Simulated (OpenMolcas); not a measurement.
# SF (Monosulfur monofluoride): a chain of runs

Wanted: the energy (doublet SF, ROHF/ANO-S-MB), then the excited states (doublet SF, CASSCF(9,6)/ANO-S-VDZ), then the vertical excitations (doublet SF, CASPT2(9,6)/ANO-S-VDZ), then a single-point energy (quartet SF, CASPT2(9,6)/ANO-S-VDZ) of FS. 

Program for the calculation: OpenMolcas 26.06.

### Step 1. Starting point

SF: 2 atoms, total charge 0, spin state doublet. As SMILES, `F[S]`. Geometry: relaxed at PBE0-D4/def2-TZVP.

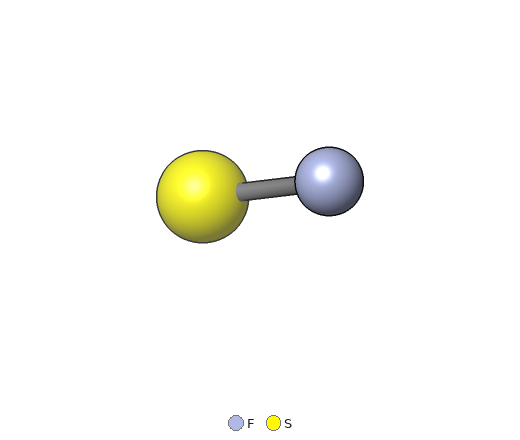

The structure, seen from a chosen angle (fluorine light blue, sulfur yellow).

### Step 2. A single-point energy at ROHF/ANO-S-MB (run 1)

step1.inp

```
&GATEWAY
Coord
2
bohr
F      0.00000000     0.00000000     0.03046239
S      0.00000000     0.00000000     3.04323385
Basis=ANO-S-MB
Group=NoSym
&SEWARD
&SCF
UHF
Spin=2
PrOrbitals=0
&RASSCF
FileOrb=$Project.UnaOrb
Spin=2
Nactel=1 0 0
Inactive=12
Ras2=1
OutOrbitals=Canonical
OrbListing=Nothing
```

Command:

```
$ export MOLCAS_MEM=1860
$ pymolcas step1.inp > step1.log
```

The program printed:

```text
--- Start Module: gateway ---
[...]
--- Stop Module: gateway /rc=_RC_ALL_IS_WELL_ ---
[...]
      Basis functions           14
[...]
--- Start Module: scf ---
[...]
       Convergence after  11 Iterations
[...]
::    Total SCF energy                               -496.8259188263
[...]
      Total spin, S                                     0.5008777619
[...]
--- Stop Module: scf /rc=_RC_ALL_IS_WELL_ ---
--- Start Module: rasscf ---
[...]
      Number of active orbitals                  1
[...]
      Spin quantum number                      0.5
[...]
      Active orbitals                            1
[...]
      Number of CSFs                             1
[...]
      Number of root(s) required                 1
[...]
      Convergence after  7 iterations
[...]
      printout of CI-coefficients larger than  0.05 for root  1
      energy=    -496.825552
      conf/sym  1     Coeff  Weight
             1  u   1.00000 1.00000
      Natural orbitals and occupation numbers for root  1
      sym 1:   1.000000
      ************************************************************************************************************************
      *                                                    Final results                                                     *
[...]
::    RASSCF root number  1 Total energy:   -496.82555177
[...]
      Total electronic charge=   25.000000
      Total            charge=   -0.000000
[...]
      Dipole Moment (debye):
      Origin of the operator (angstrom)=    0.0000    0.0000    1.0162
                   X= -4.2944E-16               Y=  7.5130E-17               Z=  1.2646E+00           Total=  1.2646E+00
      Quadrupole Moment (debye*angstrom):
[...]
--- Stop Module: rasscf /rc=_RC_ALL_IS_WELL_ ---
[...]
```

It took 1.6 s on 1 thread of Intel Xeon 6975P-C (Granite Rapids), shared host; peak memory 0.37 GiB.

### Step 3. The excited states at CASSCF(9,6)/ANO-S-VDZ (3 states averaged) (run 2)

step2.inp

```
&GATEWAY
 Coord
 2
 bohr
 F      0.00000000     0.00000000     0.03046239
 S      0.00000000     0.00000000     3.04323385
 Basis = ANO-S-MB
 Group = NoSym

&SEWARD

&RASSCF
 FileOrb = $CurrDir/step1.RasOrb
 Spin = 2
 Nactel = 9 0 0
 Inactive = 8
 Ras2 = 6
 CIRoot = 3 3 1
 OrbListing = Nothing
>>> COPY $Project.RunFile RUNFIL1
>>> COPY $Project.RasOrb INPORB

&GATEWAY
 Coord
 2
 bohr
 F      0.00000000     0.00000000     0.03046239
 S      0.00000000     0.00000000     3.04323385
 Basis = ANO-S-VDZ
 Group = NoSym

&SEWARD
>>> COPY $Project.RunFile RUNFIL2

&EXPBAS

&RASSCF
 FileOrb = $Project.ExpOrb
 Spin = 2
 Nactel = 9 0 0
 Inactive = 8
 Ras2 = 6
 CIRoot = 3 3 1
 OrbListing = Nothing
 OrbAppear = Compact
```

Command:

```
$ export MOLCAS_MEM=1860
$ pymolcas step2.inp > step2.log
```

The program printed:

```text
--- Start Module: gateway ---
[...]
      Basis functions           14
[...]
      Number of active orbitals                  6
[...]
      Spin quantum number                      0.5
[...]
      Active orbitals                            6
[...]
      Number of CSFs                            70
[...]
      Number of root(s) required                 3
[...]
      Convergence after  8 iterations
[...]
      printout of CI-coefficients larger than  0.05 for root  1
      energy=    -496.862863
      conf/sym  111111     Coeff  Weight
             1  2222u0   0.52846 0.27927
             2  222u20   0.82521 0.68097
            27  u22220  -0.06540 0.00428
            37  2202u2   0.07022 0.00493
            38  220u22   0.10965 0.01202
            42  u2d22u   0.07073 0.00500
[...]
      Natural orbitals and occupation numbers for root  1
      sym 1:   1.983982   1.999666   1.947336   1.015362   1.996911   0.056743
      Natural orbitals and occupation numbers for root  2
      sym 1:   1.999666   1.983982   1.947336   1.996911   1.015362   0.056743
      Natural orbitals and occupation numbers for root  3
      sym 1:   1.947265   1.947265   1.965168   1.052735   1.052735   1.034832
      ************************************************************************************************************************
      *                                                    Final results                                                     *
[...]
::    RASSCF root number  1 Total energy:   -496.86286329
::    RASSCF root number  2 Total energy:   -496.86286329
::    RASSCF root number  3 Total energy:   -496.66756591
[...]
      Basis functions           22
[...]
      Convergence after 12 iterations
[...]
      Natural orbitals and occupation numbers for root  1
      sym 1:   1.999784   1.990078   1.956070   1.009445   1.996424   0.048200
      Natural orbitals and occupation numbers for root  2
      sym 1:   1.990078   1.999784   1.956070   1.996424   1.009445   0.048200
      Natural orbitals and occupation numbers for root  3
      sym 1:   1.967016   1.967016   1.970617   1.032984   1.032984   1.029383
      ************************************************************************************************************************
      *                                                    Final results                                                     *
[...]
::    RASSCF root number  1 Total energy:   -496.90345211
::    RASSCF root number  2 Total energy:   -496.90345211
::    RASSCF root number  3 Total energy:   -496.71049565
[...]
      Total electronic charge=   25.000000
      Total            charge=   -0.000000
[...]
```

It took 3.3 s on 1 thread of Intel Xeon 6975P-C (Granite Rapids), shared host; peak memory 0.37 GiB.

Run 3 isn't shown in full; the table further down has it.

### Step 4. The quartet: the energy at CASPT2(9,6)/ANO-S-VDZ (ipea shift 0.25 Eh, pt2 variant SS) (run 4)

step4.input

```
>>> EXPORT MOLCAS_PRINT=2

&gateway
  coord
  2
  angstrom
  F        0.000000       0.000000       0.016120
  S        0.000000       0.000000       1.610410
  basis=ANO-S-VDZ
  group=NoSym

&seward

&rasscf
  fileorb=$CurrDir/step2.RasOrb
  spin=4
  nactel=9 0 0
  inactive=8
  ras2=6
  orblisting=Nothing
  orbappear=Compact

&caspt2
  imaginary=0.2

&rassi
  nrofjobiphs=1 all
  iphnames
  JOBMIX
  ejob
```

Command:

```
$ export MOLCAS_MEM=1860
$ pymolcas step4.input > step4.log
```

The program printed:

```text
--- Start Module: gateway ---
[...]
--- Stop Module: gateway /rc=_RC_ALL_IS_WELL_ ---
[...]
      Basis functions           22
[...]
      Number of active orbitals                  6
[...]
      Spin quantum number                      1.5
[...]
      Active orbitals                            6
[...]
      Number of CSFs                            20
[...]
      Number of root(s) required                 1
[...]
      Convergence after 12 iterations
[...]
      printout of CI-coefficients larger than  0.05 for root  1
      energy=    -496.778137
      conf/sym  111111     Coeff  Weight
             1  222uuu   0.99038 0.98085
            13  2uuu22   0.08450 0.00714
            15  u2u2u2  -0.08450 0.00714
            17  uu222u  -0.06048 0.00366
      Natural orbitals and occupation numbers for root  1
      sym 1:   1.988006   1.988006   1.984528   1.011994   1.011994   1.015472
      ************************************************************************************************************************
      *                                                    Final results                                                     *
[...]
::    RASSCF root number  1 Total energy:   -496.77813713
[...]
      Total electronic charge=   25.000000
      Total            charge=   -0.000000
[...]
      Dipole Moment (debye):
      Origin of the operator (angstrom)=    0.0000    0.0000    1.0162
                   X= -9.6706E-14               Y= -2.7066E-14               Z=  2.1219E+00           Total=  2.1219E+00
      Quadrupole Moment (debye*angstrom):
[...]
--- Start Module: caspt2 ---
[...]
      E2 (Variational):          -0.1525922889
      Total energy:            -496.9307294223
[...]
      Reference weight:           0.94801
[...]
::    CASPT2 Root  1     Total energy:   -496.93072942
[...]
--- Stop Module: caspt2 /rc=_RC_ALL_IS_WELL_ ---
--- Start Module: rassi ---
[...]
 ###    WARNING: EJOB used when HEFF is available, possible                  ###
 ###    extra interaction between states is ignored!                         ###
 ###############################################################################
[...]
::    RASSI State    1     Total energy:    -496.93072942233960
[...]
  SPIN-FREE ENERGIES:
  (Shifted by EMIN (a.u.) =       -496.9307294223)
 SF State       Relative EMIN(au)   Rel lowest level(eV)    D:o, cm**(-1)      Abs_M
     1             0.0000000000        0.0000000000              0.0000         0.0
[...]
--- Stop Module: rassi /rc=_RC_ALL_IS_WELL_ ---
[...]
```

Wall time 1.4 s (1 thread of Intel Xeon 6975P-C (Granite Rapids), shared host); peak memory 0.37 GiB.

### Step 5. Overview of the runs

```
run                                                                          level     task      active rule     partner  energy (Eh)  dipole moment (D) of the reference  wall time
  1                                                                  ROHF/ANO-S-MB   energy                –        base  -496.825552                                1.26      1.6 s
  2                                      CASSCF(9,6)/ANO-S-VDZ (3 states averaged)  excited  frontier window        base  -496.903452                                1.33      3.3 s
  3  CASPT2(9,6)/ANO-S-VDZ (ipea shift 0.25 Eh, pt2 variant MS, 3 states averaged)  excited  frontier window        base  -497.040364                                1.33      1.8 s
  4                     CASPT2(9,6)/ANO-S-VDZ (ipea shift 0.25 Eh, pt2 variant SS)   energy  frontier window  other spin  -496.930729                                2.12      1.4 s
```

### Step 6. What came out

| quantity | value |
| --- | --- |
| quartet: total energy | -496.93073 Eh |
| quartet: dipole moment (CASSCF density) | 2.12 D |

In run 1 the basis is minimal, so the values are rough. All runs together took 8.2 s, the longest 3.3 s.
